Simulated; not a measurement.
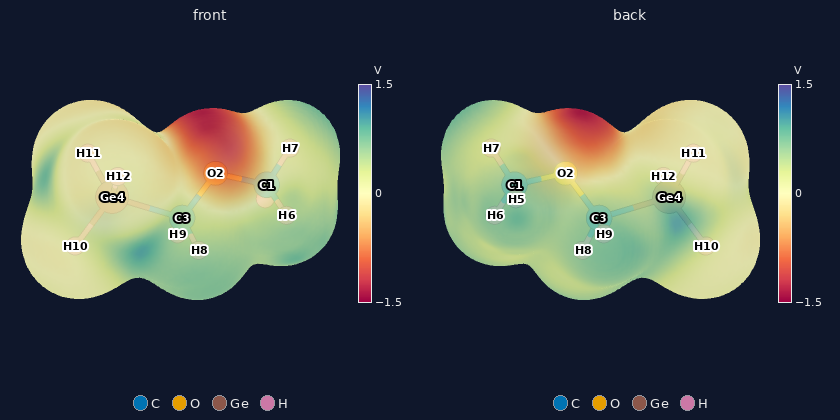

Figure 1: C2H8GeO (SMILES CO[CH2][GeH3]). The molecular electrostatic potential painted on the density surface at 0.002 e/bohr³, seen from the front and from behind; red is negative and blue positive.

Geometry: PBE0-D4/def2-TZVP.

All numbers below come from an electronic-structure code, RKS PBE0-D4/def2-TZVPP.

The calculation's input:

```
crystal:
  periodic: [false, false, false]
  atoms:
    - {symbol: C, position_ang: [-0.286726, 1.970818, 0.433971]}
    - {symbol: O, position_ang: [0.239189, 0.680045, 0.588442]}
    - {symbol: C, position_ang: [-0.231016, -0.210238, -0.390144]}
    - {symbol: Ge, position_ang: [0.575113, -1.975133, -0.067901]}
    - {symbol: H, position_ang: [-1.382702, 1.968537, 0.513905]}
    - {symbol: H, position_ang: [-0.011129, 2.401352, -0.538779]}
    - {symbol: H, position_ang: [0.126819, 2.592713, 1.228469]}
    - {symbol: H, position_ang: [0.033921, 0.134286, -1.401307]}
    - {symbol: H, position_ang: [-1.327681, -0.296481, -0.355210]}
    - {symbol: H, position_ang: [0.062149, -2.953949, -1.140003]}
    - {symbol: H, position_ang: [0.173603, -2.489542, 1.322614]}
    - {symbol: H, position_ang: [2.105261, -1.877708, -0.160159]}
basis:
  gaussian: {orbitals: def2-TZVPP}
hamiltonian: {xc: pbe0, dispersion: d4}
output: {orbitals: {seedname: orbitals}}
```

Launched as:

```sh
dft run in.yaml --threads 4 --pin off --events-out ev --progress --plain --max-ram 10444MiB
```

Where is the surface potential most negative and most positive?

Answer. The most negative region (about −1.3 V) lies over O2, the most positive (about +1.0 V) over Ge4. O2 is a likely acceptor of a hydrogen bond.

The PBE0-D4/def2-TZVPP single point behind this (12 atoms in its input) needed 3.1 s of wall time on 4 threads of Arm Neoverse V2. The host was shared with other jobs. The program was a development build.
